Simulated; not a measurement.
# HgTe: single-point calculation (part 1 of 2)

The run: single-point calculation of HgTe (F-43m, 2 atoms in the cell). Method and program: DFT, HSE06, plane waves, PAW, no spin polarisation (unnamed code).

The structure was built on a prototype by a generator. The geometry comes from this level: r2SCAN (a point of a series of strains). It belongs to a series of runs on one base structure; here: hydrostatic strain -1.0%.

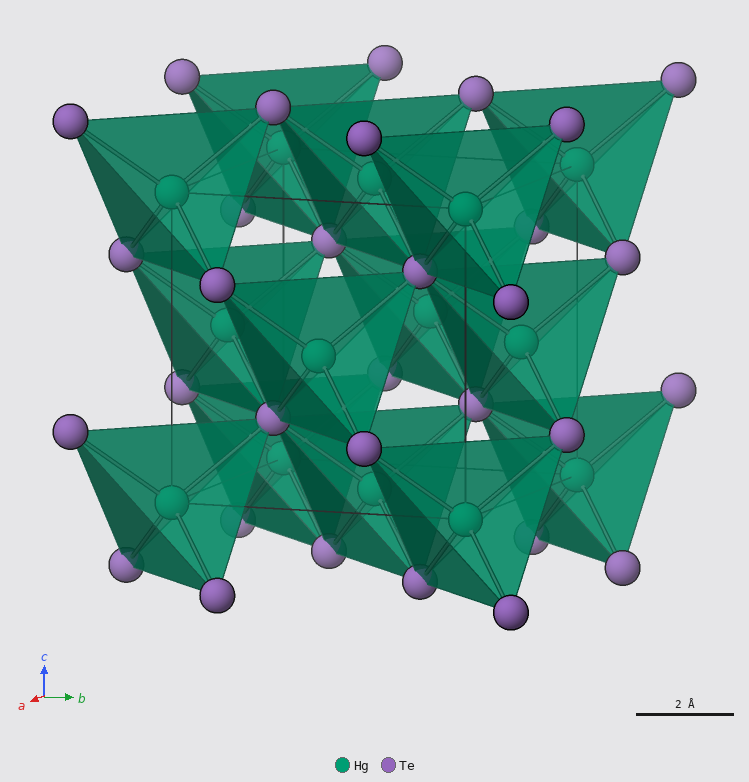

*The structure as given in the input (polyhedral view of the cell 4 times as large as that of the calculation, set on its symmetry axes, seen slightly off an axis; polyhedra are completed across the faces of the cell).*

**Input file**
```yaml
crystal:
  lattice:
    - [0.0, 3.2562663074, 3.2562663074]
    - [3.2562663074, 0.0, 3.2562663074]
    - [3.2562663074, 3.2562663074, 0.0]
  atoms:
    - { symbol: Hg, position: [0.0, 0.0, 0.0] }
    - { symbol: Te, position: [0.25, 0.25, 0.25] }
kpoints:
  mp_grid: { grid: [4, 4, 4] }
  band_path:
    path:
      - [0.0, 0.0, 0.0]
      - [-0.5, -0.5, 0.0]
      - [-0.375, -0.375, 0.25]
      - [-0.375, 0.0, 0.375]
      - [0.0, 0.0, 0.5]
      - [-0.5, -0.25, 0.25]
    npoints: 1
hamiltonian:
  xc: hse06
scf:
  occupations: { method: fermi_dirac, width: 0.02 }
  n_extra_bands: 4
output:
  forces: true
  stress: true
  eigenvalues: true
  write_density: true
  write_potential: true
  elf: true
  volumetric_format: npy
```

**Log**
```
Warning: output.stress: scf.convergence.dr2_threshold = 1e-7 eV (the SCF's general default) is looser than the 2e-10 eV advised for a printed stress (1e-10 eV for each atom of the cell: 2). What an SCF threshold leaves in a stress goes as its square root, and in the free energy as the threshold itself, and one threshold admits the most on a small cell: of the crystals measured, under no hybrid functional and no lock of the moments, on runs that ended without the residual-converged pass, on stresses that held no estimate of that error, the worst erred by over 100 MPa in a component at 1e-7 eV an atom and by under 5 at 1e-10. Set scf.convergence.dr2_threshold to 2e-10 eV or tighter. The threshold is an SCF's pass mark: one that does not reach it within its budget of iterations ends unconverged, or closes short of it on a stop that the run arms, and scf.convergence.dr2_threshold's page says what that costs each kind of run
Warning: output.stress: scf.exx.energy_threshold = 1e-6 eV is looser than the 2e-8 eV advised for a stress under a hybrid functional (1e-8 eV for each atom of the cell: 2). Every SCF of the exchange loop can meet its threshold on dr2 while the loop round them stops early: no threshold on dr2 bounds what that leaves in the stress. Set scf.exx.energy_threshold to 2e-8 eV or tighter. The threshold is the loop's pass mark: a loop that does not reach it within its budget of cycles ends unconverged, and scf.exx.energy_threshold's page has the law
scf.n_extra_bands = 4 over 18 filled bands (N_el = 36.0): the run solves 22 bands
Engine: dft, x86_64-unknown-linux-gnu
Pseudopotentials: kind: paw
Pseudopotential: Hg, paw, valence charge 20, recommended cutoff 420 eV (normal), Hg.paw
Pseudopotential: Te, paw, valence charge 16, recommended cutoff 420 eV (normal), Te.paw
Functional definition: HSE06
  parameter a = 0.25
  parameter omega = 0.11/bohr
  exchange = pbe_x - a*pbe_x_sr(omega) + a*exact_x_sr(omega)
  correlation = pbe_c
Crystal: 2 atoms, lattice volume = 69.054 Å³
Basis set: ecut = 420 eV, 1363 PW (Γ), exchange–correlation on 64×64×64 points (8 copies of the dense FFT grid, shifted against one another)
Bands: 22, of which v1, the nominal top of the filled ones, is band 18 counted from 1 (17 counted from 0)
Symmetry: 24 space group operations
Space group: F-43m (ITA 216), of the structure as read, at distance tolerance 4.1e-5 Å
k-points: 8 of 64 (time reversal used)
Non-local potential: Hg, projectors of the file, l = 0: 3, l = 1: 2, l = 2: 2, l = 3: 1
Non-local potential: Te, projectors of the file, l = 0: 2, l = 1: 2, l = 2: 2, l = 3: 2
PAW form: soft (Blöchl's): semilocal exchange-correlation on the pseudo side does not see the compensation charge
PAW frozen core: Hg, regenerated for the run's functional, and the local potential with it (the file was generated under x = pbe(κ = 0.804, μ = 0.2195149727645171), c = pbe(β = 0.06672455060314922))
PAW frozen core: Te, regenerated for the run's functional, and the local potential with it (the file was generated under x = pbe(κ = 0.804, μ = 0.2195149727645171), c = pbe(β = 0.06672455060314922))
PAW one-centre angular grid: Hg, 590 points (default); XC on 64 Gauss nodes
PAW one-centre angular grid: Te, 590 points (default); XC on 64 Gauss nodes
Initial density: superposition of atomic densities (neutral atoms: chi_scale 0, normalization atom), corrected by the library's trained network
Initial wavefunctions: pseudopotential atomic-orbital guess
Functional: x = pbe(κ = 0.804, μ = 0.2195149727645171), c = pbe(β = 0.06672455060314922), warm-up for x = pbe(κ = 0.804, μ = 0.2195149727645171) + 0.25 (exact − pbe) at short range (hse, ω = 0.20786987370883472 Å⁻¹), c = pbe(β = 0.06672455060314922); HSE06 as pw.x's `hse` composes it (authors' and Libxc's form: `xc: wpbeh`)
SCF iter   1: F=—  HF=-20793.628872 eV  |F-HF|=—  |Δ(HF+E_count)|=         —  Δρ=2.01e-3  dr2=2.09e-3  ethr=1.77e-3  ⟨swp⟩=8.0  Hψ=744  notcnv=0
preconditioner: auto → none  [insulator: Δε(μ)=0.694 eV  Ē_g=10.445 eV  σ=0.020 eV  W_gap=0.67  n_scr=14 (ndim 8)  ℏωp=19.0 eV  f_vac=0.187  D(μ)=1.04/eV (n_scr^D=0)]
iter 2 solved again at ethr=5.70e-7 eV; its pass at ethr=5.81e-6 eV (dr2=2.05e-4 eV) is discarded
SCF iter   2: F=—  HF=-20793.628870 eV  |F-HF|=—  |Δ(HF+E_count)|=   2.26e-6  Δρ=4.57e-4  dr2=2.05e-4  ethr=5.70e-7  ⟨swp⟩=2.1  Hψ=859  notcnv=0
SCF iter   3: F=—  HF=-20793.628903 eV  |F-HF|=—  |Δ(HF+E_count)|=   3.34e-5  Δρ=2.28e-4  dr2=1.28e-5  ethr=5.69e-7  ⟨swp⟩=3.1  Hψ=399  notcnv=0
SCF iter   4: F=—  HF=-20793.628964 eV  |F-HF|=—  |Δ(HF+E_count)|=   6.09e-5  Δρ=8.15e-5  dr2=1.74e-6  ethr=3.56e-8  ⟨swp⟩=3.1  Hψ=417  notcnv=0
SCF iter   5: F=—  HF=-20793.628981 eV  |F-HF|=—  |Δ(HF+E_count)|=   1.63e-5  Δρ=1.18e-5  dr2=6.51e-8  ethr=4.84e-9  ⟨swp⟩=3.8  Hψ=401  notcnv=0
SCF iter   6: F=—  HF=-20793.628981 eV  |F-HF|=—  |Δ(HF+E_count)|=   8.78e-7  Δρ=1.86e-6  dr2=2.22e-9  ethr=1.81e-10  ⟨swp⟩=4.0  Hψ=426  notcnv=0
SCF iter   7: F=-20793.628981 eV  HF=-20793.628981 eV  |F-HF|=2.04e-10  |Δ(HF+E_count)|=   1.88e-8  Δρ=2.78e-7  dr2=5.71e-11  ethr=6.17e-12  ⟨swp⟩=4.0  Hψ=441  notcnv=0
SCF 1 converged in 7 iterations: F = -20793.628981 eV  dr2 = 5.71e-11
  greatest PAW one-centre occupation: 1.000 electrons in one spin orbital (limit 2), on the Hg atom at site 0 (counted from 0), in its partial waves of l = 0
Initial density: handed on by an earlier stage of this run
Initial wavefunctions: those handed on with the density
Functional: x = pbe(κ = 0.804, μ = 0.2195149727645171) + 0.25 (exact − pbe) at short range (hse, ω = 0.20786987370883472 Å⁻¹), c = pbe(β = 0.06672455060314922); HSE06 as pw.x's `hse` composes it (authors' and Libxc's form: `xc: wpbeh`)
Exchange kernel: α = 0.2500, screened, ω = 0.2079 Å⁻¹, Wigner–Seitz truncation, v(0) = 1040.4604 eV·Å³, q-mesh 4×4×4, nearest image of the exchange supercell L = 18.42 Å, pair-density grid 18×18×18, without the augmentation charges, whose exchange is taken in its separable form by FFT convolution over the k-point mesh (sized by the pseudopotential files, 27×27×27 at the most), smooth part of the exact exchange by density-matrix convolution in up to 1.75 GiB of GPU memory as planned if the GPU has room (build and FFT work areas not counted)
Frozen-core exchange: fock
iter 1 solved again at ethr=5.13e-5 eV; its pass at ethr=1.00e-1 eV (dr2=1.85e-2 eV) is discarded
SCF iter   1: F=—  HF=-20801.481485 eV  |F-HF|=—  |Δ(HF+E_count)|=         —  Δρ=6.59e-3  dr2=1.93e-2  ethr=5.13e-5  ⟨swp⟩=4.4  Hψ=863  notcnv=0
preconditioner: auto → none  [insulator: Δε(μ)=1.344 eV  Ē_g=12.106 eV  σ=0.020 eV  W_gap=0.67  n_scr=14 (ndim 8)  ℏωp=19.0 eV  f_vac=0.187  D(μ)=1.04/eV (n_scr^D=0)]
SCF iter   2: F=—  HF=-20801.483279 eV  |F-HF|=—  |Δ(HF+E_count)|=   1.79e-3  Δρ=3.16e-3  dr2=2.48e-3  ethr=5.08e-5  ⟨swp⟩=3.6  Hψ=485  notcnv=0
SCF iter   3: F=—  HF=-20801.483226 eV  |F-HF|=—  |Δ(HF+E_count)|=   5.30e-5  Δρ=1.39e-3  dr2=3.95e-4  ethr=6.73e-6  ⟨swp⟩=3.2  Hψ=357  notcnv=0  defer=1
SCF iter   4: F=—  HF=-20801.483189 eV  |F-HF|=—  |Δ(HF+E_count)|=   3.70e-5  Δρ=3.98e-4  dr2=4.06e-5  ethr=1.09e-6  ⟨swp⟩=2.9  Hψ=342  notcnv=0
SCF iter   5: F=-20801.483179 eV  HF=-20801.483179 eV  |F-HF|=1.75e-7  |Δ(HF+E_count)|=   9.96e-6  Δρ=4.68e-5  dr2=5.17e-7  ethr=1.09e-7  ⟨swp⟩=3.0  Hψ=395  notcnv=0
SCF 2 stopped early in 5 iterations: F = -20801.483179 eV  dr2 = 5.17e-7
  greatest PAW one-centre occupation: 1.001 electrons in one spin orbital (limit 2), on the Hg atom at site 0 (counted from 0), in its partial waves of l = 0
hybrid outer 1: dexx = +9.884e-3 eV, tail = 7.87e-5 eV
Exchange kernel: α = 0.2500, screened, ω = 0.2079 Å⁻¹, Wigner–Seitz truncation, v(0) = 1040.4604 eV·Å³, q-mesh 4×4×4, nearest image of the exchange supercell L = 18.42 Å, pair-density grid 18×18×18, without the augmentation charges, whose exchange is taken in its separable form by FFT convolution over the k-point mesh (sized by the pseudopotential files, 27×27×27 at the most), smooth part of the exact exchange by density-matrix convolution in up to 1.75 GiB of GPU memory as planned if the GPU has room (build and FFT work areas not counted)
Frozen-core exchange: fock
SCF iter   1: F=—  HF=-20801.483317 eV  |F-HF|=—  |Δ(HF+E_count)|=         —  Δρ=5.00e-5  dr2=9.47e-7  ethr=1.09e-6  ⟨swp⟩=3.5  Hψ=388  notcnv=0
preconditioner: auto → none  [insulator: Δε(μ)=1.393 eV  Ē_g=12.041 eV  σ=0.020 eV  W_gap=0.67  n_scr=14 (ndim 8)  ℏωp=19.0 eV  f_vac=0.188  D(μ)=1.05/eV (n_scr^D=0)]
SCF iter   2: F=—  HF=-20801.483317 eV  |F-HF|=—  |Δ(HF+E_count)|=   9.21e-8  Δρ=2.30e-5  dr2=1.29e-7  ethr=2.58e-9  ⟨swp⟩=3.9  Hψ=470  notcnv=0
SCF iter   3: F=—  HF=-20801.483317 eV  |F-HF|=—  |Δ(HF+E_count)|=   1.77e-8  Δρ=4.69e-6  dr2=1.36e-8  ethr=3.56e-10  ⟨swp⟩=3.6  Hψ=426  notcnv=0
SCF iter   4: F=-20801.483317 eV  HF=-20801.483317 eV  |F-HF|=7.06e-10  |Δ(HF+E_count)|=   4.75e-9  Δρ=2.09e-6  dr2=1.18e-9  ethr=3.58e-11  ⟨swp⟩=3.8  Hψ=472  notcnv=0
SCF 3 converged in 4 iterations: F = -20801.483317 eV  dr2 = 1.18e-9
  Residual-converged pass: ⟨swp⟩=2.8  Hψ=329  notcnv=0  max |occ|·‖R‖ = 2.2e-6 eV (tolerance 2.4e-6 eV)  dr2=1.18e-9  dr2_onsite=1.95e-10  max |Δocc| = 1.6e-13
```

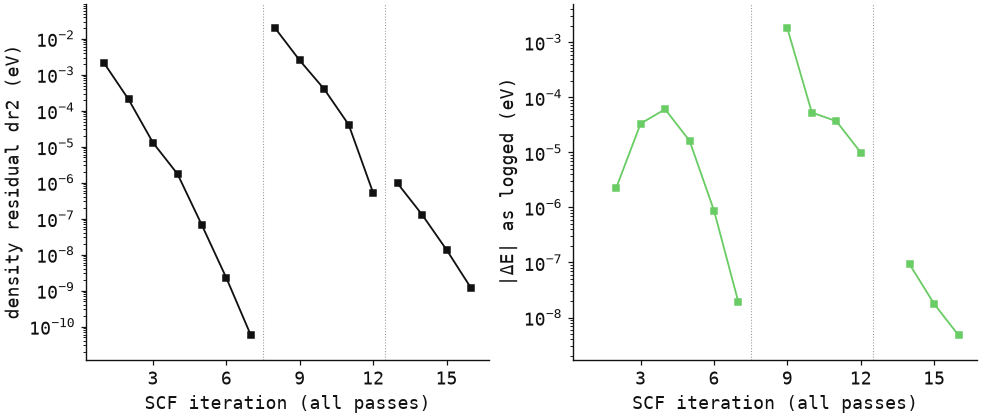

*Convergence of the self-consistent field: density residual dr2 and size of the energy change against the SCF iteration. The run starts with a semilocal functional; after that each stretch between dotted lines is one SCF of the hybrid functional between two exact rebuilds of the exchange operator by the outer loop. Early passes are stopped at a loose threshold.*

The passes take 7, 5 and 4 iterations.

```
hybrid outer 2: dexx = +3.488e-7 eV, tail = 2.14e-8 eV, Δε = 9.02e-4 eV (about 2.38e-5 eV left of the loop's levels)
NSCF: frozen V_eff on 6 k-points
hybrid SCF converged: 2 outer / 9 inner (+7 warm-up), last move |dexx| = 3.49e-7 eV, tail = 2.14e-8 eV
Stability not checked: this state was not tested for a lower state beside it, because the functional holds exact exchange (a hybrid, or Hartree-Fock), whose exchange loop this test does not read (fock_operator; see scf.lower_state_search)
Free energy (F): -20801.483317 eV
Frozen-core exchange: fock
Harris-Foulkes:  -20801.483317 eV  (|F-HF|=7.06e-10)
Internal energy: -20801.482107 eV  (E = F + TS)
E sigma→0 (E₀):  -20801.482712 eV
Entropy (-TS):   -0.001211 eV (-0.605 meV/atom)
Fermi energy:    7.973288 eV
```

Time and hardware: the HSE06 single point behind this (2 atoms in its input) took 18 s (wall time) on one NVIDIA H100 GPU, with 2 threads of AMD EPYC 7R13 (Zen 3). The host was shared with other jobs. The unnamed code was a development build.
